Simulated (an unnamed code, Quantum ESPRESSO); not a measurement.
# STM maps of Y2COS MXene, 1 layer, part 3 of 4

Wanted: constant-height and constant-current maps of Y2COS MXene, 1 layer.

Quantum ESPRESSO 7.5; plane-wave DFT, PBE, GBRV ultrasoft pseudopotentials; geometry and cross-check by the unnamed code with PAW datasets.

So far. Step 2 (Relaxation with the unnamed code): The relaxation lowers the energy by 294 meV an atom. Step 4 (Electrostatic potential): The vacuum slopes by 74 meV/Å, alike on both sides: the field of the images of an uncorrected polar slab, so these levels are no clean work functions.

## 5. Non-self-consistent run on a denser mesh

An energy window needs more k-points and empty bands than the ground state, and tightly converged tails in the vacuum.

nscf.in

```
&control
  prefix = 'nscf'
  outdir = './out'
  pseudo_dir = './pseudo'
  calculation = 'nscf'
/
&system
  ibrav = 0
  nat = 5
  ntyp = 4
  ecutwfc = 40
  ecutrho = 200
  occupations = 'smearing'
  smearing = 'gaussian'
  degauss = 0.01
  nbnd = 28
/
&electrons
  conv_thr = 1e-09
  mixing_beta = 0.4
  electron_maxstep = 120
  mixing_mode = 'local-TF'
  diago_full_acc = .true.
/
ATOMIC_SPECIES
  S   32.0600  s_pbe_v1.4.uspp.F.UPF
  Y   88.9058  y_pbe_v1.4.uspp.F.UPF
  C   12.0110  c_pbe_v1.2.uspp.F.UPF
  O   15.9990  o_pbe_v1.2.uspp.F.UPF
CELL_PARAMETERS angstrom
  3.47776000001999 0.00000000000000 0.00000000000000
  -1.73888000001000 3.01182850828268 0.00000000000000
  0.00000000000000 0.00000000000000 21.89722030950000
ATOMIC_POSITIONS crystal
  S   0.333333333333 0.666666666667 0.365760642526
  Y   0.666666666667 0.333333333333 0.445469342497
  C   -0.000000000000 0.000000000000 0.509884015675
  Y   0.333333333333 0.666666666667 0.593688202045
  O   0.666666666667 0.333333333333 0.628668202257
K_POINTS automatic
  24 24 1 0 0 0
```

On the command line:

```console
cp -r out/scf.save out/nscf.save
cp out/scf.xml out/nscf.xml
OMP_NUM_THREADS=1 mpirun -n 4 pw.x -nk 1 -in nscf.in > nscf.out
```

Output:

```text
[banner, memory and clock lines left out]
Program PWSCF v.7.5 starts
[citation notice left out]

[...]
Message from routine setup:
[...]
bravais-lattice index     =            0
     lattice parameter (alat)  =       6.5720  a.u.
     unit-cell volume          =    1547.8021 (a.u.)^3
     number of atoms/cell      =            5
     number of atomic types    =            4
     number of electrons       =        38.00
     number of Kohn-Sham states=           28
     kinetic-energy cutoff     =      40.0000  Ry
     charge density cutoff     =     200.0000  Ry
     Exchange-correlation= SLA  PW   PBE  PBE
                           (   1   4   3   4   0   0   0)

[...]
PseudoPot. # 1 for S  read from file:
     ./pseudo/s_pbe_v1.4.uspp.F.UPF
     Pseudo is Ultrasoft + core correction, Zval =  6.0
     Generated by new atomic code, or converted to UPF format
     Using radial grid of  907 points,  6 beta functions with:
                l(1) =   0
                l(2) =   0
                l(3) =   1
                l(4) =   1
                l(5) =   2
                l(6) =   2
     Q(r) pseudized with  8 coefficients,  rinner =    1.300   1.300   1.300
                                                       1.300   1.300

     PseudoPot. # 2 for Y  read from file:
     ./pseudo/y_pbe_v1.4.uspp.F.UPF
     Pseudo is Ultrasoft + core correction, Zval = 11.0
     Generated by new atomic code, or converted to UPF format
     Using radial grid of  885 points,  6 beta functions with:
                l(1) =   0
                l(2) =   0
                l(3) =   1
                l(4) =   1
                l(5) =   2
                l(6) =   2
     Q(r) pseudized with  8 coefficients,  rinner =    1.200   1.200   1.200
                                                       1.200   1.200

     PseudoPot. # 3 for C  read from file:
     ./pseudo/c_pbe_v1.2.uspp.F.UPF
     Pseudo is Ultrasoft + core correction, Zval =  4.0
     Generated by new atomic code, or converted to UPF format
     Using radial grid of  721 points,  4 beta functions with:
                l(1) =   0
                l(2) =   0
                l(3) =   1
                l(4) =   1
     Q(r) pseudized with  8 coefficients,  rinner =    1.100   1.100   1.100

     PseudoPot. # 4 for O  read from file:
     ./pseudo/o_pbe_v1.2.uspp.F.UPF
     Pseudo is Ultrasoft + core correction, Zval =  6.0
     Generated by new atomic code, or converted to UPF format
     Using radial grid of  737 points,  5 beta functions with:
                l(1) =   0
                l(2) =   0
                l(3) =   1
                l(4) =   1
                l(5) =   2
     Q(r) pseudized with  8 coefficients,  rinner =    0.900   0.900   0.900
                                                       0.900   0.900

     atomic species   valence    mass     pseudopotential
     S                 6.00    32.06000     S ( 1.00)
     Y                11.00    88.90580     Y ( 1.00)
     C                 4.00    12.01100     C ( 1.00)
     O                 6.00    15.99900     O ( 1.00)

      6 Sym. Ops. (no inversion) found

[...]
number of k points=    61  Gaussian smearing, width (Ry)=  0.0100
[...]
Dense  grid:    74017 G-vectors     FFT dimensions: (  30,  30, 192)

     Smooth grid:    52841 G-vectors     FFT dimensions: (  27,  27, 180)

     The potential is recalculated from file :
     ./out/nscf.save/charge-density

     negative rho (up, down):  3.650E-04 0.000E+00
     Starting wfcs are   38 randomized atomic wfcs

     Band Structure Calculation
     Davidson diagonalization with overlap
     c_bands:  1 eigenvalues not converged
     c_bands:  1 eigenvalues not converged
     c_bands:  1 eigenvalues not converged

     ethr =  2.63E-12,  avg # of iterations = 87.4

     End of band structure calculation

          k = 0.0000 0.0000 0.0000 (  6671 PWs)   bands (ev):

   -41.2309 -41.0878 -21.6623 -21.3202 -21.0241 -21.0241 -20.8990 -20.8990
   -17.0400 -12.1348  -9.2297  -3.7828  -3.7828  -3.7669  -2.9790  -1.0704
    -1.0704  -0.9108   0.4782   0.4782   3.0499   3.7911   3.7911   4.2217
     4.6583   4.9336   4.9336   5.3116

          k = 0.0000 0.0481 0.0000 (  6679 PWs)   bands (ev):

   -41.2293 -41.0865 -21.6611 -21.3210 -21.0452 -21.0275 -20.9129 -20.9017
   -17.0189 -12.1201  -9.2251  -3.8536  -3.7669  -3.6813  -2.9623  -1.2552
    -1.0665  -0.7487   0.3650   0.4429   3.0723   3.7559   3.8334   4.2342
     4.5940   4.9412   5.0268   5.3329

[...]
the Fermi energy is    -0.6425 ev
     (compare with:    -0.6314 eV, computed in scf)

[...]
```

Numbers from this step:

| Property | Result |
| --- | --- |
| Fermi energy | -0.6425 eV |

## 6. States from -1 to 0 eV

plot_num = 10 sums |ψ|² between emin and emax. In the Tersoff-Hamann picture the current is taken as proportional to this sum, best at low bias; filled states show at negative sample bias.

ildos0.in

```
&inputpp
  prefix = 'nscf'
  outdir = './out'
  filplot = 'ildos0.dat'
  plot_num = 10
  emin = -1.6425
  emax = -0.6425
/
```

On the command line:

```console
OMP_NUM_THREADS=1 mpirun -n 4 pp.x -in ildos0.in > ildos0.out
```

Output:

```text
[banner, memory and clock lines left out]
Program POST-PROC v.7.5 starts

          URL

     ./out/nscf.save/

     IMPORTANT: XC functional enforced from input :
     Exchange-correlation= PBE
                           (   1   4   3   4   0   0   0)
     Any further DFT definition will be discarded
     Please, verify this is what you really want

     negative rho (up, down):  3.650E-04 0.000E+00

     Calling punch_plot, plot_num =  10
     Writing data to file  ildos0.dat
     Message from routine chdens:
     namelist plot not found or invalid, exiting
```

This step gave:

```
corrugation, -1 to 0 eV, current set at 2.5 Å                                   : 0.6827 Å
decay constant κ of the states from -1 to 0 eV (the density falls as exp(−2κz)) : 1.445 Å⁻¹
```

Window -1 to 0 eV. Table of planar mean of the window's density by height over the top atom:

```csv
height over the top atom (Å),planar mean of the window's density (e/Å³)
1.50,6.9e-4
1.70,3.9e-4
1.90,2.2e-4
2.10,1.2e-4
2.30,7.0e-5
2.50,3.9e-5
2.70,2.2e-5
2.90,1.3e-5
3.10,7.4e-6
3.30,4.2e-6
3.50,2.3e-6
3.70,1.1e-6
3.90,5.2e-7
4.10,3.5e-7
4.30,3.7e-7
4.50,3.6e-7
4.70,2.2e-7
4.90,1.1e-8
```

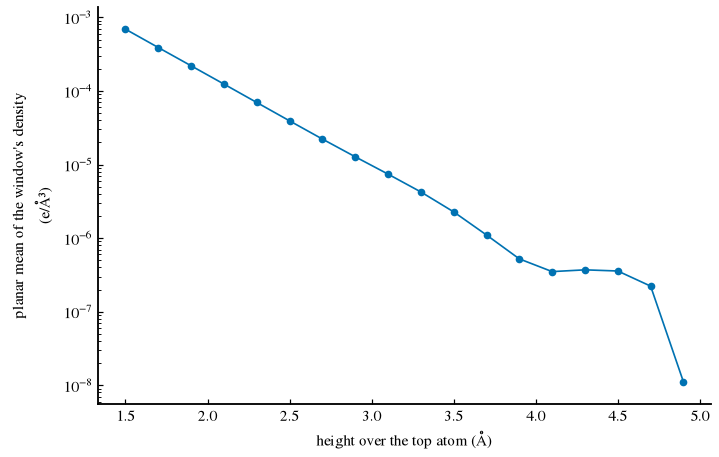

Planar mean of the window's density, plotted against height over the top atom.

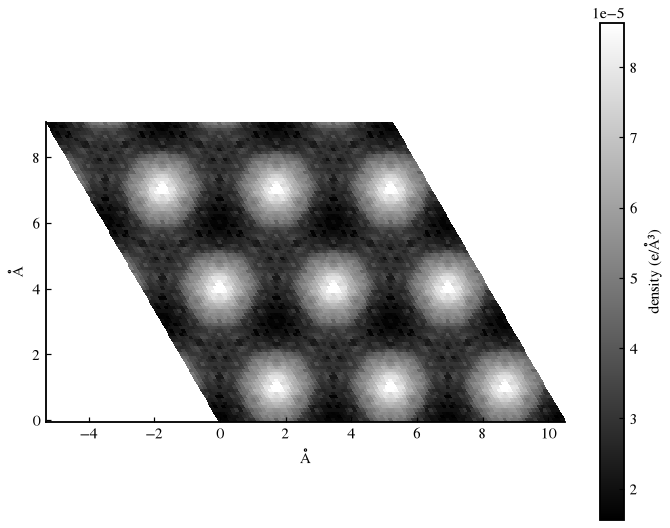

Density over a1 and a2. Window -1 to 0 eV about the Fermi level; constant height, 2.5 Å over the top atom. The cell is repeated, with its origin at the lower left corner.

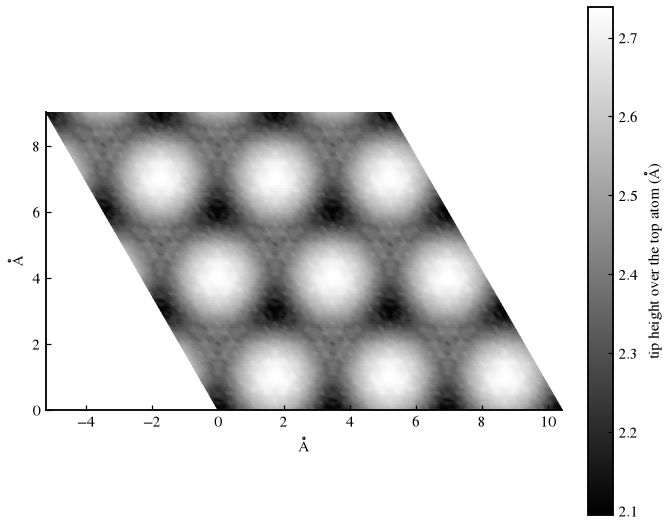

Tip height over the top atom over a1 and a2. Window -1 to 0 eV about the Fermi level; constant current, set by the mean density at 2.5 Å. The cell is repeated, with its origin at the lower left corner.

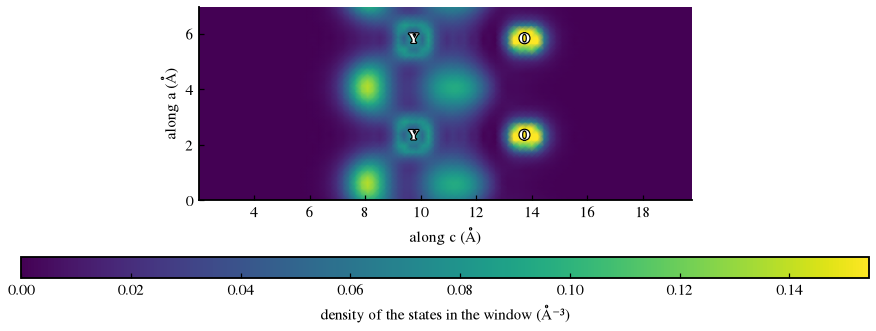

Density of the states in the window in the ca plane at fractional y = 0.333, with atoms of Y and O within 0.2 Å of it. The far vacuum is left out of the map.

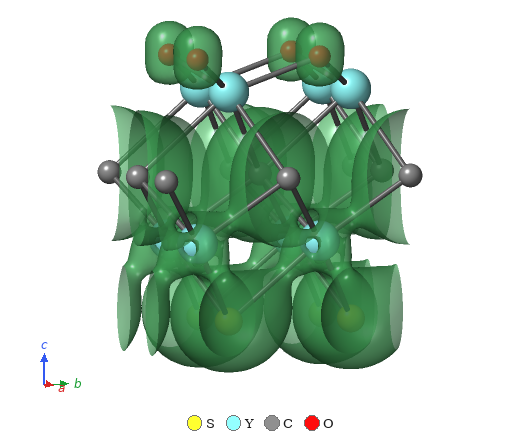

Surface of density of the states in the window = 0.057 Å⁻³, which holds about 70 % of the integral of its size. 2×2×1 cells are drawn.

Shared out to the nearest atoms, the density of the states in the window has 42 % on C; its largest share on one atom is 42 % (C3), and it takes 3 of the 5 atoms to pass 80 %.

## 7. Image for the window 0 to 1 eV

ildos1.in

```
&inputpp
  prefix = 'nscf'
  outdir = './out'
  filplot = 'ildos1.dat'
  plot_num = 10
  emin = -0.6425
  emax = 0.3575
/
```

On the command line:

```console
OMP_NUM_THREADS=1 mpirun -n 4 pp.x -in ildos1.in > ildos1.out
```

This step gave:

```
corrugation, 0 to 1 eV, current set at 2.5 Å                                   : 0.6999 Å
decay constant κ of the states from 0 to 1 eV (the density falls as exp(−2κz)) : 1.275 Å⁻¹
```

Window 0 to 1 eV. Planar mean of the window's density against height over the top atom:

| height over the top atom (Å) | planar mean of the window's density (e/Å³) |
| --- | --- |
| 1.50 | 1.5e-4 |
| 1.70 | 8.8e-5 |
| 1.90 | 5.3e-5 |
| 2.10 | 3.1e-5 |
| 2.30 | 1.9e-5 |
| 2.50 | 1.1e-5 |
| 2.70 | 6.8e-6 |
| 2.90 | 4.1e-6 |
| 3.10 | 2.5e-6 |
| 3.30 | 1.5e-6 |
| 3.50 | 9.2e-7 |
| 3.70 | 5.3e-7 |
| 3.90 | 2.9e-7 |
| 4.10 | 1.7e-7 |
| 4.30 | 1.2e-7 |
| 4.50 | 9.5e-8 |
| 4.70 | 7.4e-8 |
| 4.90 | 3.9e-8 |

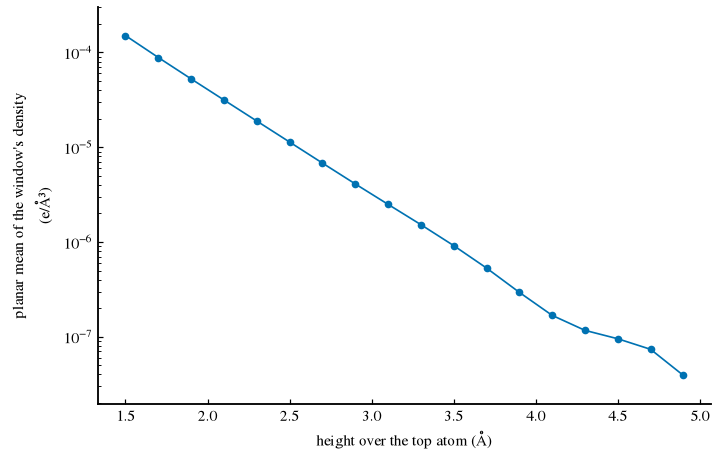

Planar mean of the window's density, plotted against height over the top atom.

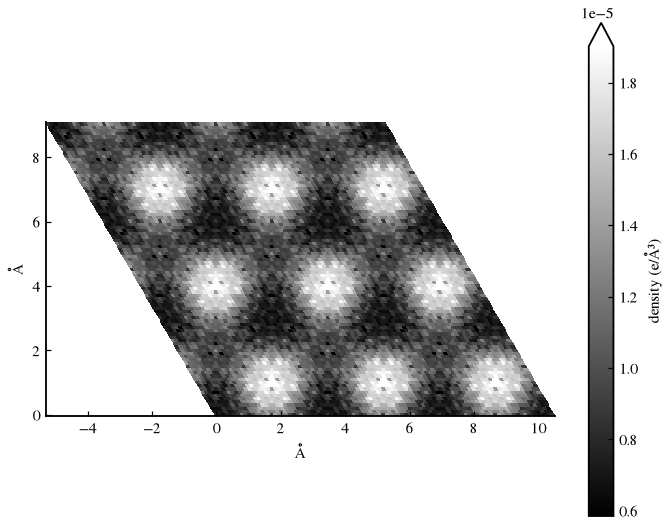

Density over a1 and a2. Window 0 to 1 eV about the Fermi level; constant height, 2.5 Å over the top atom. The cell is repeated, with its origin at the lower left corner.

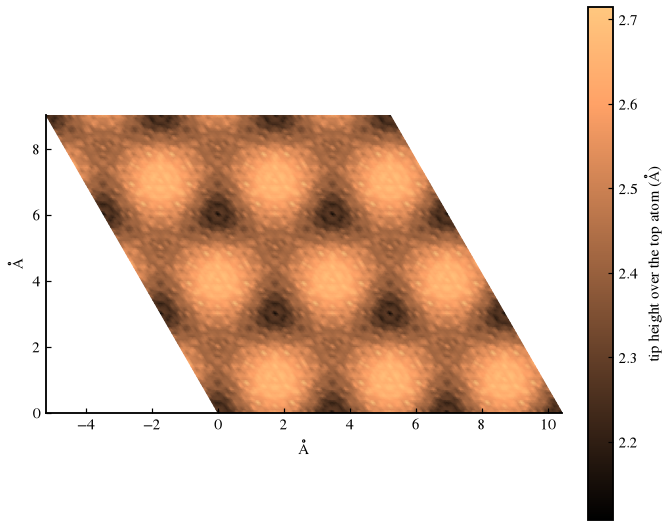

Tip height over the top atom over a1 and a2. Window 0 to 1 eV about the Fermi level; constant current, set by the mean density at 2.5 Å. The cell is repeated, with its origin at the lower left corner.

## 8. Image for the window -0.3 to 0 eV

ildos2.in

```
&inputpp
  prefix = 'nscf'
  outdir = './out'
  filplot = 'ildos2.dat'
  plot_num = 10
  emin = -0.9425
  emax = -0.6425
/
```

On the command line:

```console
OMP_NUM_THREADS=1 mpirun -n 4 pp.x -in ildos2.in > ildos2.out
```

Numbers from this step:

| Quantity | Value |
| --- | --- |
| corrugation, -0.3 to 0 eV, current set at 2.5 Å | 0.6873 Å |
| decay constant κ of the states from -0.3 to 0 eV (the density falls as exp(−2κz)) | 1.400 Å⁻¹ |

Window -0.3 to 0 eV. The planar mean of the window's density by height over the top atom:

```csv
height over the top atom (Å),planar mean of the window's density (e/Å³)
1.50,1.7e-4
1.70,9.3e-5
1.90,5.3e-5
2.10,3.0e-5
2.30,1.7e-5
2.50,9.7e-6
2.70,5.6e-6
2.90,3.2e-6
3.10,1.9e-6
3.30,1.1e-6
3.50,6.1e-7
3.70,3.0e-7
3.90,1.5e-7
4.10,1.1e-7
4.30,1.0e-7
4.50,9.6e-8
4.70,5.8e-8
4.90,3.2e-9
```

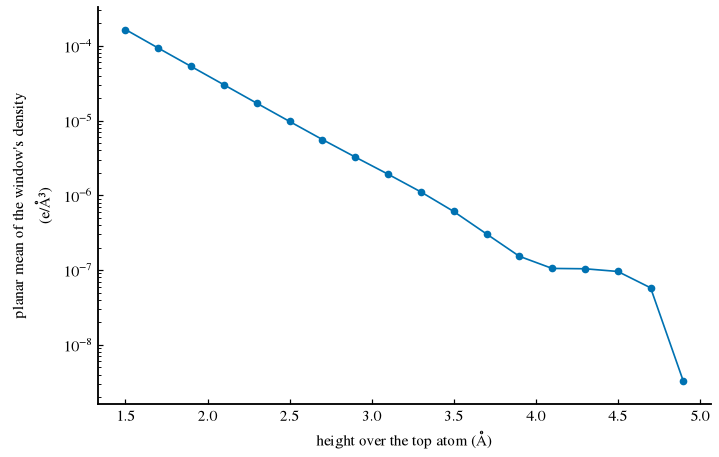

Planar mean of the window's density, plotted against height over the top atom.

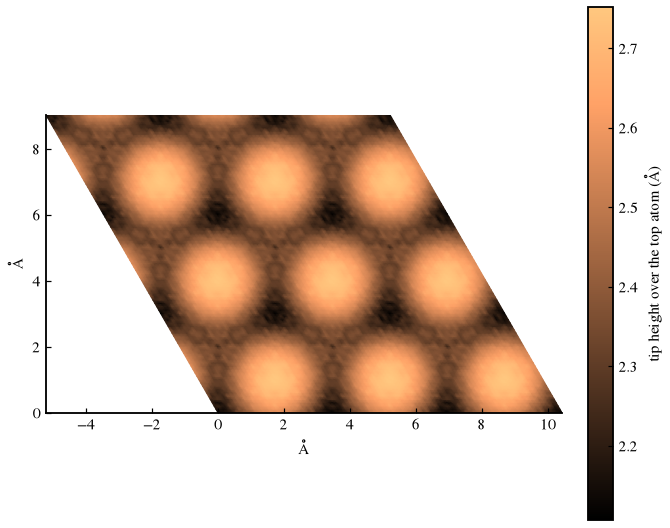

Tip height over the top atom over a1 and a2. Window -0.3 to 0 eV about the Fermi level; constant current, set by the mean density at 2.5 Å. The cell is repeated, with its origin at the lower left corner.

## 9. Image for the window 0 to 2.2 eV

ildos3.in

```
&inputpp
  prefix = 'nscf'
  outdir = './out'
  filplot = 'ildos3.dat'
  plot_num = 10
  emin = -0.6425
  emax = 1.5575
/
```

On the command line:

```console
OMP_NUM_THREADS=1 mpirun -n 4 pp.x -in ildos3.in > ildos3.out
```

Numbers from this step:

| Quantity | Value |
| --- | --- |
| corrugation, 0 to 2.2 eV, current set at 2.5 Å | 0.7031 Å |
| decay constant κ of the states from 0 to 2.2 eV (the density falls as exp(−2κz)) | 1.274 Å⁻¹ |

Window 0 to 2.2 eV. Planar mean of the window's density against height over the top atom:

```csv
height over the top atom (Å),planar mean of the window's density (e/Å³)
1.50,1.5e-4
1.70,8.9e-5
1.90,5.3e-5
2.10,3.2e-5
2.30,1.9e-5
2.50,1.1e-5
2.70,6.8e-6
2.90,4.1e-6
3.10,2.5e-6
3.30,1.5e-6
3.50,9.2e-7
3.70,5.3e-7
3.90,3.0e-7
4.10,1.7e-7
4.30,1.2e-7
4.50,9.5e-8
4.70,7.4e-8
4.90,4.0e-8
```

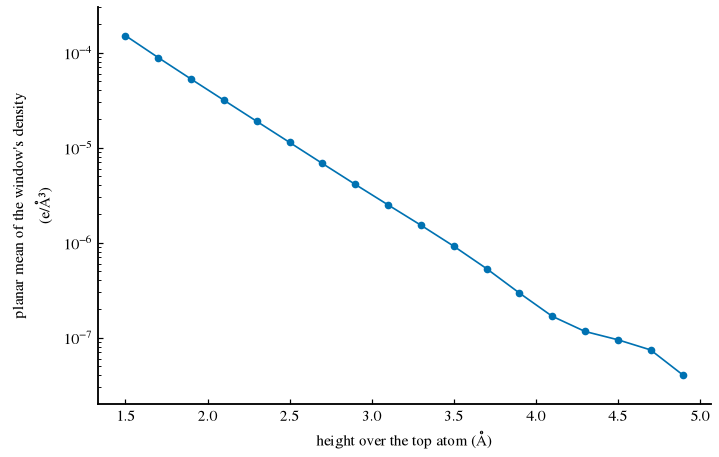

Planar mean of the window's density, plotted against height over the top atom.

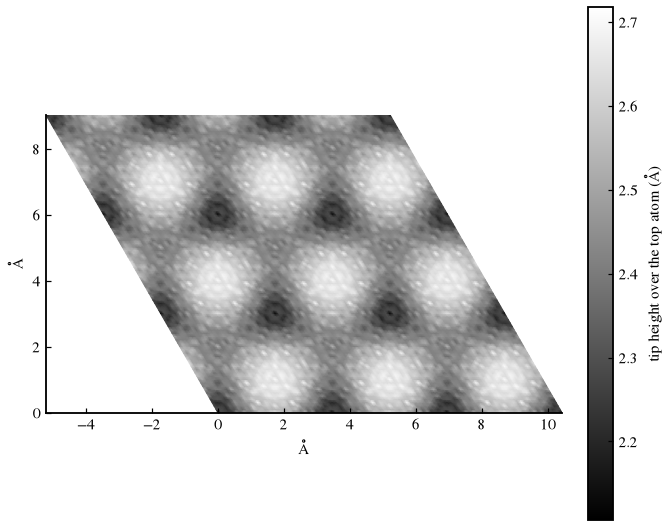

Tip height over the top atom over a1 and a2. Window 0 to 2.2 eV about the Fermi level; constant current, set by the mean density at 2.5 Å. The cell is repeated, with its origin at the lower left corner.

(Continued in part 4 of 4.)

[Logs are printed without paths, hosts, clocks, repeated set-up lines and the standing remarks that a program may print on its own settings, such as how far it seeks lower states.]

[Hosts, paths, dates, database ids (printed as entryN), source tags and the programs' standing remarks are cut or masked in the printed files.]

[Maps of the electrostatic potential energy from the unnamed code leave out the sawtooth potential of an applied field or a dipole correction, so their vacuum need not be flat; planar profiles and work functions include it.]
